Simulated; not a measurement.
## AlH4SF: geometry relaxation

AlH4SF, computed with UKS B3LYP/def2-SVP.

The input holds or restrains some coordinates. It belongs to a series of runs on one base structure; here: pulled along the bonds that form and break, towards end B. Figures and captions count atoms from 1; the log counts them from 0 in places.

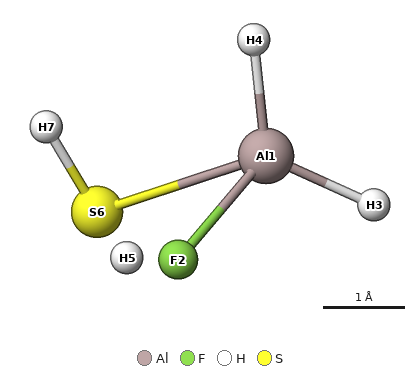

**Figure 1.** The starting structure (ball-and-stick view, seen at a tilt; atoms are numbered from 1 in the order of the input). Sticks mark near contacts.

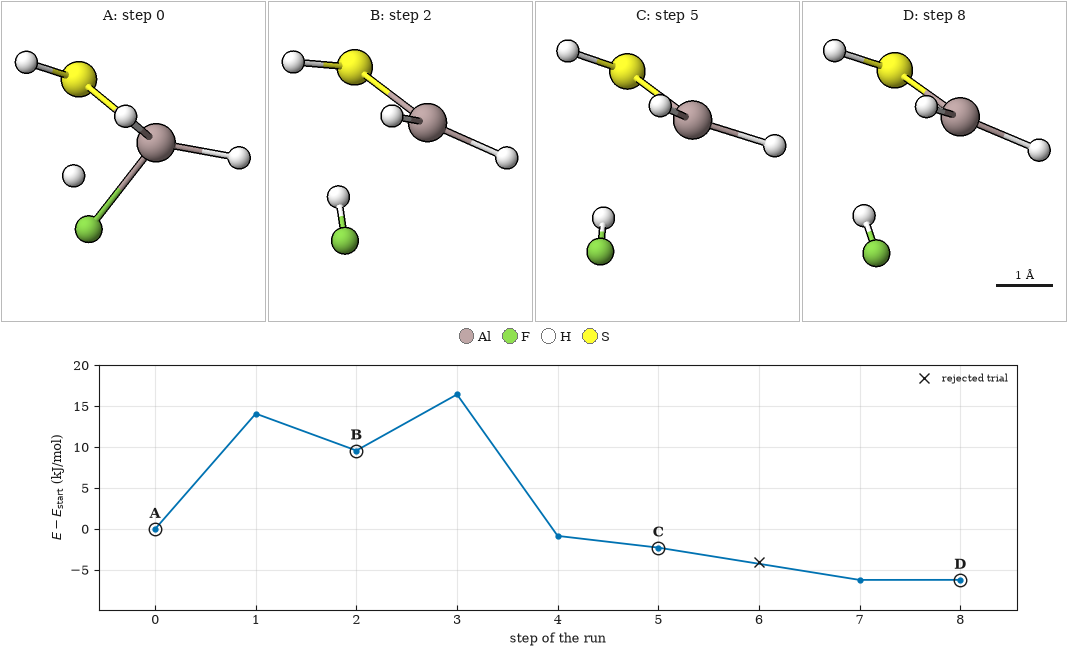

**Figure 2.** Frames of the restrained relaxation (ball-and-stick view, seen at a tilt) above the curves, on which the letters mark them (the first geometry is step 0 here and step 1 in the log).

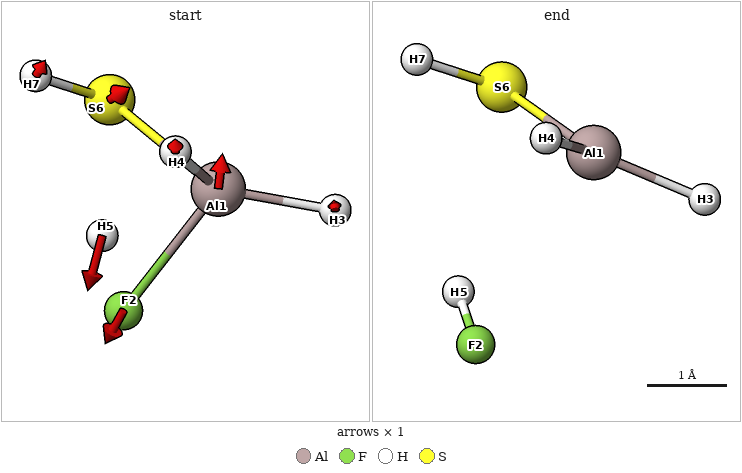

**Figure 3.** Before (left) and after (right) the restrained relaxation, at one scale (ball-and-stick view, seen at a tilt). The red arrows give the displacements, at true length. H5 moves most after the best rigid fit: 0.76 Å. Largest moves by element: H 0.76 Å, F 0.57 Å, Al 0.47 Å, S 0.40 Å. Among the contacts that change: Al1–F2 2.111 → 3.072 Å, Al1–S6 2.638 → 2.249 Å, F2–H5 1.205 → 0.916 Å, Al1–H3 1.529 → 1.578 Å. New bonds form: F2–H5 (1.20 → 0.92 Å). Among the angles that change: H4–Al1–S6 109.3° → 117.7°, Al1–S6–H7 88.2° → 95.0°, H3–Al1–H4 122.9° → 127.5°. The energy falls by 6.22 kJ/mol in 8 geometry steps. The largest force component goes from 2 to 1.2 eV/Å. The line search rejected the trial step at point 6 (counted from 0) and went back. (Atoms are counted from 1 in the order of the input.)

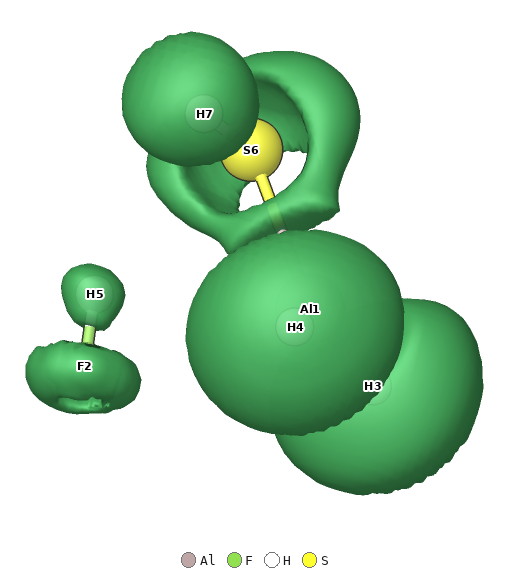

**Figure 4.** Isosurface of the ELF at 0.85 (green), seen at a tilt. Core shells and regions of very low density are left out. Values along some short contacts: Al1···F2 (3.07 Å): the ELF is only about 0.05 between them (a non-bonded, intermolecular contact). Al–S (2.25 Å): the ELF peaks at about 0.95 in the valence shell of S, 1.0 Å from its nucleus, and is about 0.90 at the midpoint.

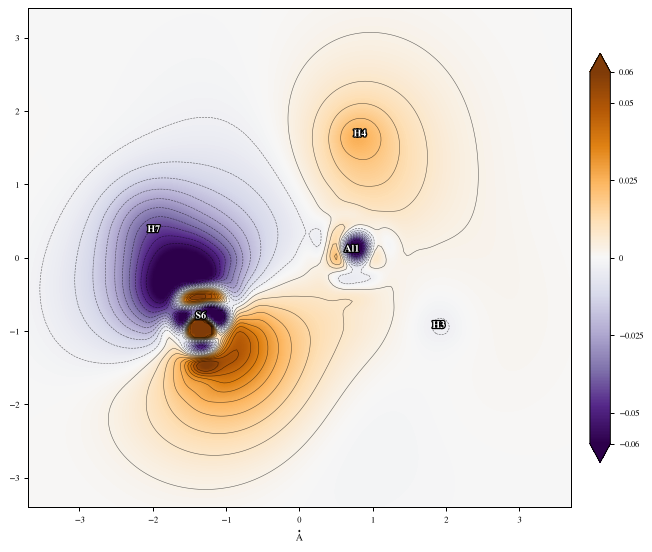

**Figure 5.** The HOMO (β) on the plane of atoms H4, Al1 and S6 (values in Å⁻³ᐟ²; the overall sign is arbitrary). Its energy is −7.65 eV.

The input that produced these results follows, with the program's output.

**Input**
```yaml
crystal:
  periodic: [false, false, false]
  atoms:
    - { symbol: Al, position_ang: [-0.5048, -0.8084, 0.2313] }
    - { symbol: F, position_ang: [-1.2101, 0.8985, -0.7912] }
    - { symbol: H, position_ang: [-0.839, -2.0913, -0.5306] }
    - { symbol: H, position_ang: [-0.7133, -0.6585, 1.7415] }
    - { symbol: H, position_ang: [-0.0112, 1.0019, -0.8537] }
    - { symbol: S, position_ang: [1.6682, 0.5056, -0.4824] }
    - { symbol: H, position_ang: [1.61, 1.1522, 0.6851] }
magnetization:
  spin_polarized: true
basis:
  gaussian: { orbitals: def2-SVP }
hamiltonian:
  xc: b3lyp
relax:
  f_tol: 0.15
  max_steps: 25
  restrain:
    - { distance: [0, 5], at: 2.26, k: 30.0 }
    - { distance: [4, 1], at: 0.88, k: 30.0 }
    - { distance: [0, 1], at: 3.08, k: 30.0 }
    - { distance: [4, 5], at: 2.66, k: 30.0 }
output:
  orbitals: {}
```

Launch command:
```bash
dft run input.yaml --threads 2 --pin off --max-ram 3072MiB --backend cpu --events-out ev --progress --plain --runs-dir out
```

**Output**
```
The last accepted step is kept in [file] (removed where the run ends without a failure and the disk answers)
Engine: dft, x86_64-unknown-linux-gnu
Functional definition: B3LYP
  parameter a0 = 0.2
  parameter ax = 0.72
  parameter ac = 0.81
  exchange = (1 - a0 - ax)*slater_x + ax*b88_x + a0*exact_x
  correlation = (1 - ac)*vwn_rpa_c + ac*lyp_c
708 factors; integrals over basis functions are off by at most 6.1e-4 eV
mean field evaluation 1: about -20206.9379 eV, gradient 2.1e1 eV
mean field evaluation 2: about -20204.6062 eV, gradient 3.6e1 eV
mean field evaluation 4: about -20208.6127 eV, gradient 1.4e0 eV
mean field evaluation 8: about -20208.6319 eV, gradient 8.5e-3 eV
mean field -20208.63189976 eV, -742.6535244137 hartree, gradient 6.2e-5 eV, S^2 0.000000; 0 other end points of the search recorded, 0 dependent functions left out
the calculation of the forces begins
reference -20208.63213356 eV, -742.6535330057 hartree; 21, 21 occupied and 49, 49 virtual orbitals, 708 factors
relax step   1: F+E_penalty+E_count = -20208.63189976 eV  Δ(F+E_penalty+E_count) = +0.000e0 eV  max|allowed force component| = 1.984e0 eV/Å  E_restraint = 29.15847270 eV  max|allowed force component, restraints' pulls added| = 3.459e1 eV/Å  Δτ_max = 0.0000 Å  (25 SCF iters, accepted)
  distance Al 0 - S 5 = 2.6378 Å
  distance H 4 - F 1 = 1.2050 Å
  distance Al 0 - F 1 = 2.1110 Å
  distance H 4 - S 5 = 1.7901 Å
these checks for a lower state are left out or cut short: starts, cluster_reference, orbital_swaps, neighbouring_geometries, increment
708 factors; integrals over basis functions are off by at most 6.0e-4 eV
mean field evaluation 16: about -20208.4736 eV, gradient 6.0e-1 eV
mean field -20208.48583128 eV, -742.6481564957 hartree, gradient 7.1e-5 eV, S^2 0.000000; 0 other end points of the search recorded, 0 dependent functions left out
the calculation of the forces begins
reference -20208.48606305 eV, -742.6481650132 hartree; 21, 21 occupied and 49, 49 virtual orbitals, 708 factors
relax step   2: F+E_penalty+E_count = -20208.48583128 eV  Δ(F+E_penalty+E_count) = +1.461e-1 eV  max|allowed force component| = 2.616e0 eV/Å  E_restraint = 13.06301966 eV  max|allowed force component, restraints' pulls added| = 2.259e1 eV/Å  Δτ_max = 0.1948 Å  (31 SCF iters, accepted)
  distance Al 0 - S 5 = 2.5497 Å
  distance H 4 - F 1 = 1.0535 Å
  distance Al 0 - F 1 = 2.4199 Å
  distance H 4 - S 5 = 2.0933 Å
these checks for a lower state are left out or cut short: starts, cluster_reference, orbital_swaps, neighbouring_geometries, increment
708 factors; integrals over basis functions are off by at most 5.7e-4 eV
mean field -20208.53258079 eV, -742.6498745087 hartree, gradient 6.6e-5 eV, S^2 0.000000; 0 other end points of the search recorded, 0 dependent functions left out
the calculation of the forces begins
reference -20208.53281200 eV, -742.6498830054 hartree; 21, 21 occupied and 49, 49 virtual orbitals, 708 factors
relax step   3: F+E_penalty+E_count = -20208.53258079 eV  Δ(F+E_penalty+E_count) = -4.675e-2 eV  max|allowed force component| = 1.942e0 eV/Å  E_restraint = 3.54283060 eV  max|allowed force component, restraints' pulls added| = 9.165e0 eV/Å  Δτ_max = 0.1943 Å  (29 SCF iters, accepted)
  distance Al 0 - S 5 = 2.4286 Å
  distance H 4 - F 1 = 0.9138 Å
  distance Al 0 - F 1 = 2.7247 Å
  distance H 4 - S 5 = 2.3765 Å
these checks for a lower state are left out or cut short: starts, cluster_reference, orbital_swaps, neighbouring_geometries, increment
708 factors; integrals over basis functions are off by at most 7.1e-4 eV
mean field evaluation 32: about -20208.4615 eV, gradient 1.9e-5 eV
mean field -20208.46153756 eV, -742.6472637182 hartree, gradient 1.9e-5 eV, S^2 0.000000; 0 other end points of the search recorded, 0 dependent functions left out
the calculation of the forces begins
reference -20208.46176954 eV, -742.6472722434 hartree; 21, 21 occupied and 49, 49 virtual orbitals, 708 factors
relax step   4: F+E_penalty+E_count = -20208.46153756 eV  Δ(F+E_penalty+E_count) = +7.104e-2 eV  max|allowed force component| = 4.104e0 eV/Å  E_restraint = 0.09749299 eV  max|allowed force component, restraints' pulls added| = 4.879e0 eV/Å  Δτ_max = 0.1944 Å  (28 SCF iters, accepted)
  distance Al 0 - S 5 = 2.2715 Å
  distance H 4 - F 1 = 0.8755 Å
  distance Al 0 - F 1 = 3.0090 Å
  distance H 4 - S 5 = 2.6239 Å
these checks for a lower state are left out or cut short: starts, cluster_reference, orbital_swaps, neighbouring_geometries, increment
708 factors; integrals over basis functions are off by at most 6.9e-4 eV
mean field -20208.64065153 eV, -742.6538460352 hartree, gradient 2.0e-5 eV, S^2 0.000000; 0 other end points of the search recorded, 0 dependent functions left out
the calculation of the forces begins
reference -20208.64088254 eV, -742.6538545245 hartree; 21, 21 occupied and 49, 49 virtual orbitals, 708 factors
relax step   5: F+E_penalty+E_count = -20208.64065153 eV  Δ(F+E_penalty+E_count) = -1.791e-1 eV  max|allowed force component| = 9.495e-1 eV/Å  E_restraint = 0.02542333 eV  max|allowed force component, restraints' pulls added| = 6.360e-1 eV/Å  Δτ_max = 0.1947 Å  (28 SCF iters, accepted)
  distance Al 0 - S 5 = 2.2516 Å
  distance H 4 - F 1 = 0.9190 Å
  distance Al 0 - F 1 = 3.0734 Å
  distance H 4 - S 5 = 2.6679 Å
these checks for a lower state are left out or cut short: starts, cluster_reference, orbital_swaps, neighbouring_geometries, increment
708 factors; integrals over basis functions are off by at most 7.0e-4 eV
mean field -20208.65552067 eV, -742.6543924660 hartree, gradient 1.5e-5 eV, S^2 0.000000; 0 other end points of the search recorded, 0 dependent functions left out
the calculation of the forces begins
reference -20208.65575650 eV, -742.6544011327 hartree; 21, 21 occupied and 49, 49 virtual orbitals, 708 factors
relax step   6: F+E_penalty+E_count = -20208.65552067 eV  Δ(F+E_penalty+E_count) = -1.487e-2 eV  max|allowed force component| = 1.012e0 eV/Å  E_restraint = 0.02426052 eV  max|allowed force component, restraints' pulls added| = 3.673e-1 eV/Å  Δτ_max = 0.2000 Å  (27 SCF iters, accepted)
  distance Al 0 - S 5 = 2.2513 Å
  distance H 4 - F 1 = 0.9178 Å
  distance Al 0 - F 1 = 3.0703 Å
  distance H 4 - S 5 = 2.6556 Å
these checks for a lower state are left out or cut short: starts, cluster_reference, orbital_swaps, neighbouring_geometries, increment
708 factors; integrals over basis functions are off by at most 6.9e-4 eV
mean field -20208.67406876 eV, -742.6550740958 hartree, gradient 6.2e-5 eV, S^2 0.000000; 0 other end points of the search recorded, 0 dependent functions left out
the calculation of the forces begins
reference -20208.67430346 eV, -742.6550827209 hartree; 21, 21 occupied and 49, 49 virtual orbitals, 708 factors
relax step   7: F+E_penalty+E_count = -20208.67406876 eV  Δ(F+E_penalty+E_count) = -1.855e-2 eV  max|allowed force component| = 1.606e0 eV/Å  E_restraint = 0.11422530 eV  max|allowed force component, restraints' pulls added| = 4.028e0 eV/Å  Δτ_max = 0.1952 Å  (31 SCF iters, rejected (line search))
  distance Al 0 - S 5 = 2.2503 Å
  distance H 4 - F 1 = 0.9663 Å
  distance Al 0 - F 1 = 3.0720 Å
  distance H 4 - S 5 = 2.6608 Å
these checks for a lower state are left out or cut short: starts, cluster_reference, orbital_swaps, neighbouring_geometries, increment
708 factors; integrals over basis functions are off by at most 7.0e-4 eV
mean field -20208.69638684 eV, -742.6558942698 hartree, gradient 1.0e-5 eV, S^2 0.000000; 0 other end points of the search recorded, 0 dependent functions left out
the calculation of the forces begins
reference -20208.69662144 eV, -742.6559028913 hartree; 21, 21 occupied and 49, 49 virtual orbitals, 708 factors
relax step   8: F+E_penalty+E_count = -20208.69638684 eV  Δ(F+E_penalty+E_count) = -4.087e-2 eV  max|allowed force component| = 1.032e0 eV/Å  E_restraint = 0.02441852 eV  max|allowed force component, restraints' pulls added| = 1.976e-1 eV/Å  Δτ_max = 0.0975 Å  (28 SCF iters, accepted)
  distance Al 0 - S 5 = 2.2493 Å
  distance H 4 - F 1 = 0.9177 Å
  distance Al 0 - F 1 = 3.0724 Å
  distance H 4 - S 5 = 2.6543 Å
these checks for a lower state are left out or cut short: starts, cluster_reference, orbital_swaps, neighbouring_geometries, increment
708 factors; integrals over basis functions are off by at most 7.0e-4 eV
mean field evaluation 64: about -20208.6963 eV, gradient 2.5e-4 eV
mean field -20208.69633356 eV, -742.6558923121 hartree, gradient 6.9e-6 eV, S^2 0.000000; 0 other end points of the search recorded, 0 dependent functions left out
the calculation of the forces begins
reference -20208.69656808 eV, -742.6559009304 hartree; 21, 21 occupied and 49, 49 virtual orbitals, 708 factors
relax step   9: F+E_penalty+E_count = -20208.69633356 eV  Δ(F+E_penalty+E_count) = +5.327e-5 eV  max|allowed force component| = 1.170e0 eV/Å  E_restraint = 0.02186488 eV  max|allowed force component, restraints' pulls added| = 6.672e-2 eV/Å  Δτ_max = 0.1000 Å  (28 SCF iters, accepted)
  distance Al 0 - S 5 = 2.2494 Å
  distance H 4 - F 1 = 0.9155 Å
  distance Al 0 - F 1 = 3.0717 Å
  distance H 4 - S 5 = 2.6564 Å
708 factors; integrals over basis functions are off by at most 7.0e-4 eV
mean field -20208.69633356 eV, -742.6558923121 hartree, gradient 6.9e-6 eV, S^2 0.000000; 1 other end points of the search recorded, 0 dependent functions left out
the calculation of the forces begins
reference -20208.69656808 eV, -742.6559009304 hartree; 21, 21 occupied and 49, 49 virtual orbitals, 708 factors
Total energy: -20208.69656808 eV, -742.6559009304 hartree
Atom 0 at    -0.135420    -1.004546     0.461160 Å, force     0.153184     0.318546    -0.301167 eV/Å
Atom 1 at    -1.413302     1.295010    -1.124553 Å, force    -0.966581    -0.325264     0.304839 eV/Å
Atom 2 at    -0.671035    -2.096935    -0.543134 Å, force     0.023287     0.002348     0.047381 eV/Å
Atom 3 at    -0.610309    -0.748945     1.941448 Å, force    -0.028414     0.018428     0.008631 eV/Å
Atom 4 at    -0.515681     1.419521    -1.254941 Å, force     1.169881     0.094890    -0.122212 eV/Å
Atom 5 at     1.624921     0.177139    -0.290285 Å, force    -0.367328    -0.108742     0.023611 eV/Å
Atom 6 at     1.720626     0.958755     0.810305 Å, force     0.015971    -0.000206     0.038917 eV/Å
Dipole moment:     0.175265     0.044689     0.183436 e Å
```

**Trajectory as extended XYZ (Å, eV, eV/Å), 9 frames, from step=1 to step=9**
```
7
Properties=species:S:1:pos:R:3:forces:R:3 step=1 energy=-20208.63190
Al   -0.5048   -0.8084    0.2313    0.4459   1.7991  -0.9724
F    -1.2101    0.8985   -0.7912    1.9503  -1.3447   0.7712
H    -0.8390   -2.0913   -0.5306   -0.0413  -0.4212  -0.5755
H    -0.7133   -0.6585    1.7415   -0.0531   0.2851   0.6138
H    -0.0112    1.0019   -0.8537   -0.4032   0.0698  -0.0010
S     1.6682    0.5056   -0.4824   -1.9841  -0.6675  -0.2905
H     1.6100    1.1522    0.6851    0.0855   0.2795   0.4543
7
Properties=species:S:1:pos:R:3:forces:R:3 step=2 energy=-20208.48583
Al   -0.3544   -0.8893    0.2816    1.0451   1.3605  -0.7895
F    -1.2475    1.0390   -0.8758    2.6160  -0.9145   0.5372
H    -0.8375   -2.0982   -0.5365   -0.0096  -0.3173  -0.4869
H    -0.7123   -0.6565    1.7521   -0.1085   0.2573   0.6140
H    -0.1943    1.0552   -0.8933   -1.7240   0.3236  -0.2501
S     1.7343    0.3952   -0.4171   -1.9416  -0.8148   0.1574
H     1.6116    1.1544    0.6891    0.1226   0.1053   0.2178
7
Properties=species:S:1:pos:R:3:forces:R:3 step=3 energy=-20208.53258
Al   -0.1896   -0.9765    0.3361    0.8159   0.9346  -0.5386
F    -1.2792    1.1633   -0.9516   -1.5035  -0.4546   0.3243
H    -0.8367   -2.0999   -0.5420    0.2241  -0.0970  -0.2354
H    -0.7145   -0.6527    1.7596    0.0037   0.1440   0.3687
H    -0.3660    1.1306   -0.9444    1.9416   0.2890  -0.2878
S     1.7720    0.2817   -0.3475   -1.6000  -0.6176   0.4581
H     1.6139    1.1535    0.6898    0.1181  -0.1984  -0.0894
7
Properties=species:S:1:pos:R:3:forces:R:3 step=4 energy=-20208.46154
Al   -0.0509   -1.0534    0.3926   -0.3147   0.5750  -0.1395
F    -1.3556    1.2659   -1.0119   -3.8218  -0.2343   0.2885
H    -0.7966   -2.0979   -0.5451    0.4390  -0.0157  -0.0126
H    -0.7005   -0.6508    1.7740    0.1653  -0.0273   0.0991
H    -0.4803    1.2603   -1.0334    4.1042   0.1100  -0.2668
S     1.7653    0.1437   -0.2618   -0.6425   0.1155   0.2554
H     1.6184    1.1323    0.6855    0.0704  -0.5230  -0.2241
7
Properties=species:S:1:pos:R:3:forces:R:3 step=5 energy=-20208.64065
Al   -0.0900   -1.0560    0.4380    0.3271   0.9211  -0.1693
F    -1.3893    1.3211   -1.0135   -0.7193  -0.2580   0.2804
H    -0.6644   -2.1082   -0.5082   -0.1410  -0.6052  -0.4464
H    -0.6681   -0.6784    1.8256   -0.0703   0.0542   0.4101
H    -0.4886    1.3821   -1.1849    0.9495   0.0264  -0.1667
S     1.6859    0.1160   -0.2983   -0.4636   0.3251   0.5251
H     1.6143    1.0233    0.7413    0.1176  -0.4636  -0.4331
7
Properties=species:S:1:pos:R:3:forces:R:3 step=6 energy=-20208.65552
Al   -0.1776   -0.9775    0.4360    0.4589   0.0908  -0.1384
F    -1.3806    1.4348   -1.0338   -0.8258  -0.2113   0.4097
H    -0.6164   -2.1636   -0.5164   -0.0954   0.1671   0.0023
H    -0.5875   -0.7685    1.9428   -0.1321   0.0799  -0.0290
H    -0.5340    1.3392   -1.3749    1.0121  -0.0056  -0.2245
S     1.6030    0.1902   -0.2953   -0.3796   0.0240   0.2847
H     1.6929    0.9454    0.8415   -0.0381  -0.1449  -0.3048
7
Properties=species:S:1:pos:R:3:forces:R:3 step=7 energy=-20208.67407 accepted=F
Al   -0.1327   -1.0245    0.4507    0.1598   0.3803  -0.2885
F    -1.4145    1.3064   -1.0858    1.6064   0.0781  -0.0975
H    -0.6575   -2.1478   -0.5147    0.0082  -0.0528  -0.0269
H    -0.6244   -0.7337    1.9143   -0.0412   0.0370   0.0669
H    -0.4737    1.4655   -1.2387   -1.3866  -0.3701   0.2847
S     1.6371    0.1438   -0.3020   -0.3862   0.2088   0.3466
H     1.6654    0.9902    0.7763    0.0396  -0.2813  -0.2853
7
Properties=species:S:1:pos:R:3:forces:R:3 step=8 energy=-20208.69639
Al   -0.1358   -1.0048    0.4424    0.1794   0.3357  -0.1824
F    -1.4116    1.3596   -1.0482   -0.8242  -0.2696   0.3385
H    -0.6216   -2.1506   -0.5245   -0.0179   0.0194   0.0005
H    -0.6464   -0.7073    1.9059   -0.0076  -0.0025  -0.0288
H    -0.5265    1.3853   -1.2894    1.0319   0.0407  -0.1661
S     1.6239    0.1801   -0.3052   -0.3494  -0.0828   0.1492
H     1.7179    0.9378    0.8190   -0.0121  -0.0409  -0.1109
7
Properties=species:S:1:pos:R:3:forces:R:3 step=9 energy=-20208.69633
Al   -0.1354   -1.0045    0.4612    0.1532   0.3185  -0.3012
F    -1.4133    1.2950   -1.1246   -0.9666  -0.3253   0.3048
H    -0.6710   -2.0969   -0.5431    0.0233   0.0023   0.0474
H    -0.6103   -0.7489    1.9414   -0.0284   0.0184   0.0086
H    -0.5157    1.4195   -1.2549    1.1699   0.0949  -0.1222
S     1.6249    0.1771   -0.2903   -0.3673  -0.1087   0.0236
H     1.7206    0.9588    0.8103    0.0160  -0.0002   0.0389
```

**Results in brief**

| quantity | value |
| --- | --- |
| outcome | converged under the restraints of the input |
| total energy | −20208.6966 eV |
| mean-field energy | −20208.6966 eV |
| largest force (length of the vector) at the end, held atoms and coordinates included | 1.180 eV/Å |
| hardware | 2 threads of Intel Xeon (Sapphire Rapids), 16 GiB of memory available, shared host |
| wall time | 15 s (CPU time 29 s) |
| peak memory | 0.2 GiB |
